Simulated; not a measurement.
## Electronic structure of C2H4AlClO2 in real space

```xyz
10

O    -0.2048    1.8566    1.4047
C     0.5067    0.8844    1.2540
C    -0.0041   -0.4844    0.9550
Al   -0.4851   -0.4652   -0.9424
O     0.6980    0.0356   -2.0485
Cl   -2.3938   -1.0504   -1.5958
H     1.6139    0.9839    1.2910
H    -0.9266   -0.6771    1.5133
H     0.7417   -1.2582    1.1640
H     0.5372    0.1236   -2.9923
```

The calculation used RKS r2SCANh/6-31G* in the program.

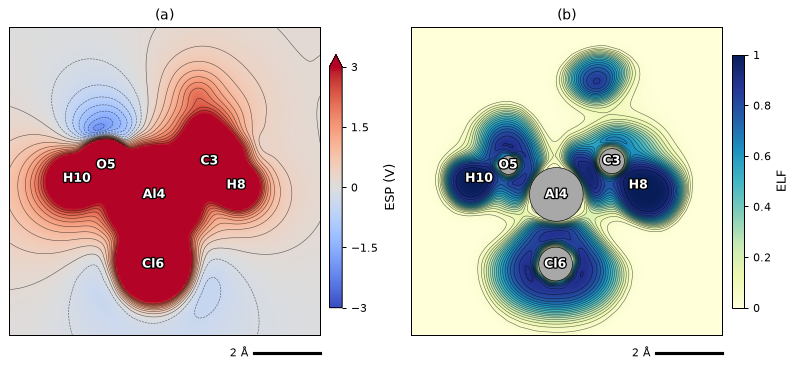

Figure 1. (a) molecular electrostatic potential; (b) electron localisation function on the plane of atoms C3, Al4 and O5. Grey discs cover the atomic cores in the ELF map.

Question: What do the fields say about this system?

Answer:
- The plane passes through C, Al, O, Cl and H nuclei.
- Al–O (1.70 Å): the ELF peaks at about 0.85 in the valence shell of O, 0.6 Å from its nucleus, and is about 0.40 at the midpoint.
- C–Al (1.96 Å): the ELF peaks at about 0.95 between the atoms, as expected for a shared but strongly polarised pair.
- Al–Cl (2.10 Å): the ELF peaks at about 0.90 in the valence shell of Cl, 0.9 Å from its nucleus, and is about 0.80 at the midpoint.
- O–H (0.96 Å): the ELF climbs to about 1 towards the hydrogen, as it does in any bond to H; a covalent bond by its length.
- C–H (1.10 Å): the ELF climbs to about 1 towards the hydrogen (a covalent bond by its length).
- The ELF also peaks beside Cl6 and O5, away from the bonds: lone-pair regions.
- In this plane, outside the dense part of the molecule, the potential is most negative (−1.9 V) near O5.

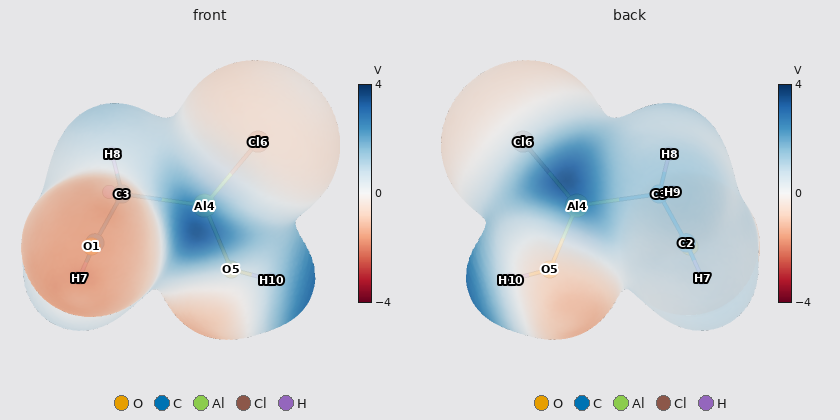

Figure 2. The electrostatic potential painted on the density surface at 0.002 e/bohr³, seen from the front and from behind; the colour scale runs from red (negative) to blue (positive).

Question: Which sites attract a positive test charge, and which a negative one?

Answer: A positive charge is drawn to the negative regions and a negative charge to the positive ones. The most negative region (about −1.6 V, or −37 kcal/mol for a unit charge) lies over O1, the most positive (about +3.3 V, or +76 kcal/mol for a unit charge) over Al4. O1 is a likely acceptor of a hydrogen bond.

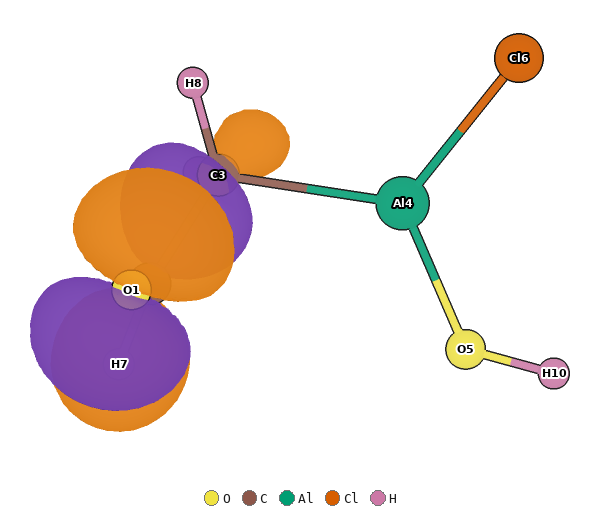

Figure 3. The HOMO at ±0.15 Å⁻³ᐟ² (orange and purple are the two phases), seen across its widest extent.

Question: What is the character of this orbital?

Answer: By Hirshfeld shares it lies mainly on O1 (about 60 %), C2 (about 15 %), C3 (about 10 %) and H7 (about 10 %). Its energy is −6.62 eV.

Timing: the r2SCANh/6-31G* relaxation behind this (10 atoms in its input) took 1.7 min of wall time on 2 threads of Intel Xeon Platinum 8488C (Sapphire Rapids), with a peak memory of 0.28 GiB. Launch command: `dft run input.yaml --threads 2 --pin off --max-ram 3072MiB --backend cpu --events-out ev --progress --plain --runs-dir out`. The host was shared, so the time is rough. The program was a development build.
